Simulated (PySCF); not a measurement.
# triplet TlF: levels of theory compared

Aim: a comparison of 6 runs (U-r2SCAN/def2-TZVPPD, U-revPBE/def2-TZVPPD, UCAM-B3LYP/def2-TZVPPD, UM06-2X/def2-TZVPPD, UTPSS/def2-TZVPPD, USCS-MP2/def2-TZVPPD) of triplet TlF. Input form: a Python script.

The results are computed with PySCF 2.14.0.

2 further runs of the same task are left out: 2 set aside as unsound or not needed.

## 1. The structure to begin with

TlF: 2 atoms, total charge 0, spin state triplet. SMILES of the parent species: `[F][Tl]`. The bond length is the one measured for the parent species. That shape belongs to the parent species and isn't relaxed for this state.

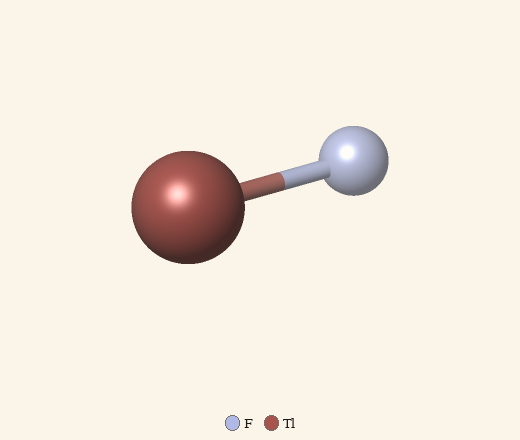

Viewed from a chosen angle; fluorine light blue, thallium brown.

## 2. A single-point energy at U-r2SCAN/def2-TZVPPD (core potential) (run 1)

File job.py:

```python
from pyscf import gto, dft

mol = gto.Mole()
mol.atom = '''
F        0.000000       0.000000       0.000000
Tl       0.000000       0.000000       2.084438
'''
mol.max_memory = 1860
mol.spin = 2
mol.basis = 'def2-tzvppd'
mol.ecp = {'Tl': 'def2-svp'}
mol.verbose = 3
mol.build()

mf = dft.UKS(mol)
mf.xc = 'r2scan'
mf.grids.level = 5
mf.conv_tol = 1e-10
mf.kernel()
if not mf.converged:
    mf = mf.newton().run(mf.mo_coeff, mf.mo_occ)

e_tot = mf.e_tot
print('E(%s) = %.9f' % ('R2SCAN', e_tot))
```

Started as:

```bash
$ OMP_NUM_THREADS=1 python job.py
```

The log of the run:

```text
WARN: HOMO -0.474183268358698 >= LUMO -0.737001485719309

WARN: HOMO -0.0045835700523431 >= LUMO -0.111901312098208

WARN: HOMO -0.103874726779767 >= LUMO -0.223861696600938

WARN: HOMO -0.108774525557391 >= LUMO -0.27621122305306

WARN: HOMO -0.119863343154874 >= LUMO -0.266240641232194

WARN: HOMO -0.120468715540027 >= LUMO -0.267626845146044

WARN: HOMO -0.121199868773579 >= LUMO -0.268935665125738

WARN: HOMO -0.12146317844034 >= LUMO -0.268834769715127

WARN: HOMO -0.121430094415364 >= LUMO -0.268729268111102

WARN: HOMO -0.121431787739664 >= LUMO -0.268731193457107

WARN: HOMO -0.12143546244188 >= LUMO -0.268730003176767

WARN: HOMO -0.121434415728144 >= LUMO -0.26872894306533

WARN: HOMO -0.121434664040334 >= LUMO -0.268729113936278

WARN: HOMO -0.121434709909472 >= LUMO -0.268729128719926

WARN: HOMO -0.121434711149699 >= LUMO -0.268729130505154

WARN: HOMO -0.121434682692706 >= LUMO -0.268729072081193

WARN: HOMO -0.121434841044203 >= LUMO -0.26872906905065

WARN: HOMO -0.121441597265684 >= LUMO -0.268729222583652

WARN: HOMO -0.121450260383904 >= LUMO -0.268729158099699

WARN: HOMO -0.121478031070045 >= LUMO -0.268729738149272

WARN: HOMO -0.12147486577902 >= LUMO -0.268729805295433

WARN: HOMO -0.121472367230701 >= LUMO -0.268729909346312

WARN: HOMO -0.121481172786505 >= LUMO -0.268729883368895

WARN: HOMO -0.121464637758171 >= LUMO -0.268729600458254

WARN: HOMO -0.12144616403449 >= LUMO -0.268729652026646

WARN: HOMO -0.121430089398732 >= LUMO -0.268729437277162

WARN: HOMO -0.121429667685391 >= LUMO -0.268729395008254

WARN: HOMO -0.121430842137511 >= LUMO -0.268729167446253

converged SCF energy = -272.335872562522  <S^2> = 2.0090745  2S+1 = 3.0060436
E(R2SCAN) = -272.335872563
```

Run time: 64 s. Hardware: 1 thread of Arm Neoverse V1, shared host; peak memory 0.51 GiB.

## 3. The energy at U-revPBE/def2-TZVPPD (core potential) (run 2)

File start.xyz:

```xyz
2
FTl
F      0.000000     0.000000     0.000000
Tl     0.000000     0.000000     2.084438
```

File calc.py:

```python
from pyscf import gto, dft

mol = gto.Mole()
mol.atom = 'start.xyz'
mol.spin = 2
mol.verbose = 3
mol.max_memory = 1860
mol.basis = 'def2-tzvppd'
mol.ecp = {'Tl': 'def2-svp'}
mol.build()

ks = dft.UKS(mol, xc='revpbe')
ks.conv_tol = 1e-10
ks.grids.level = 5
ks.kernel()
if not ks.converged:
    ks = ks.newton().run(ks.mo_coeff, ks.mo_occ)

energy = ks.e_tot
print('Final energy', energy)
```

Started as:

```bash
$ OMP_NUM_THREADS=1 python calc.py
```

The log of the run:

```text
WARN: HOMO -0.471838679657929 >= LUMO -0.713980006902677

WARN: HOMO -0.0151528085742117 >= LUMO -0.0682343459582661

WARN: HOMO -0.101409787424278 >= LUMO -0.276023619206517

WARN: HOMO -0.108455604695702 >= LUMO -0.299874821585096

WARN: HOMO -0.109044661894698 >= LUMO -0.273564460269853

WARN: HOMO -0.111840768427989 >= LUMO -0.279227810361963

WARN: HOMO -0.111857133574888 >= LUMO -0.278588412367849

WARN: HOMO -0.11151975084495 >= LUMO -0.277811878615008

WARN: HOMO -0.111447349233527 >= LUMO -0.277831881873315

WARN: HOMO -0.111469009895905 >= LUMO -0.277871580624968

WARN: HOMO -0.111469438159742 >= LUMO -0.2778734903596

WARN: HOMO -0.111467969512462 >= LUMO -0.277872788109889

WARN: HOMO -0.111468085180766 >= LUMO -0.277872921668948

WARN: HOMO -0.111468153451663 >= LUMO -0.277872786371759

converged SCF energy = -272.350006432754  <S^2> = 2.0039932  2S+1 = 3.0026609
Final energy -272.35000643275396
```

Wall time 14 s (1 thread of Arm Neoverse V1, shared host); peak memory 0.46 GiB.

Runs 3 to 5 aren't shown in full; the table further down has their settings and results.

## 4. The energy at USCS-MP2/def2-TZVPPD (core potential) (run 6)

File calc.py:

```python
from pyscf import gto, scf, mp

system = gto.M(
    atom='''
F      0.000000     0.000000     0.000000
Tl     0.000000     0.000000     2.084438
''',
    max_memory=1860,
    ecp={'Tl': 'def2-svp'},
    basis='def2-tzvppd',
    spin=2,
    charge=0,
    verbose=3,
)

myscf = scf.UHF(system)
myscf.conv_tol = 1e-10
myscf.kernel()
if not myscf.converged:
    myscf = myscf.newton().run(myscf.mo_coeff, myscf.mo_occ)

pt = mp.MP2(myscf, frozen=5).run()
e_tot = myscf.e_tot + 1.2 * pt.e_corr_os + pt.e_corr_ss / 3
print('E = %.10f Eh' % e_tot)
```

Started as:

```bash
$ OMP_NUM_THREADS=1 python calc.py
```

The log of the run:

```text
WARN: HOMO -0.341285920016932 >= LUMO -0.807831180570478

converged SCF energy = -270.90537375739  <S^2> = 2.0545496  2S+1 = 3.0361486
E(UMP2) = -271.486319046302  E_corr = -0.580945288911836
E(SCS-UMP2) = -271.438208559017  E_corr = -0.532834801627341
E = -271.4382085590 Eh
```

Wall time 4.8 s (1 thread of Arm Neoverse V1, shared host); peak memory 0.23 GiB.

## 5. The series

```tsv
run	level	integration grid	frozen core orbitals	energy (Eh)	dipole moment (D) of the reference	HOMO energy (eV)	⟨S²⟩	wall time
1	U-r2SCAN/def2-TZVPPD (core potential)	5	–	-272.335873	2.12	-3.30	2.009	64 s
2	U-revPBE/def2-TZVPPD (core potential)	5	–	-272.350006	1.99	-3.03	2.004	14 s
3	UCAM-B3LYP/def2-TZVPPD (core potential)	5	–	-272.233846	2.35	-4.94	2.011	25 s
4	UM06-2X/def2-TZVPPD (core potential)	5	–	-272.141686	2.71	-4.88	2.016	36 s
5	UTPSS/def2-TZVPPD (core potential)	5	–	-272.255884	2.02	-3.08	2.005	33 s
6	USCS-MP2/def2-TZVPPD (core potential)	–	5	-271.438209	2.60	-6.00	2.055	4.8 s
```

## 6. What came out

```
                                                         quantity          value
                                              run 6: total energy  -271.43821 Eh
                      run 6: dipole moment (Hartree–Fock density)         2.60 D
run 6: HOMO energy (Hartree–Fock orbitals) (highest over α and β)       -6.00 eV
 run 6: LUMO energy (Hartree–Fock orbitals) (lowest over α and β)       -2.14 eV
               run 6: correlation energy (5 core orbitals frozen)     -532.8 mEh
                         run 6: ⟨S²⟩ of the reference determinant          2.055
```

What this shows: Over runs 1, 2, 3, 4, 5 the dipole moment (its size) runs from 1.99 D (U-revPBE/def2-TZVPPD) to 2.71 D (UM06-2X/def2-TZVPPD). Totals of different functionals can't be ranked against each other. All runs together took 3 min, the longest 64 s.

Huber and Herzberg's tables give the ground state of this molecule as 1Σ+; the runs here treat another spin state.
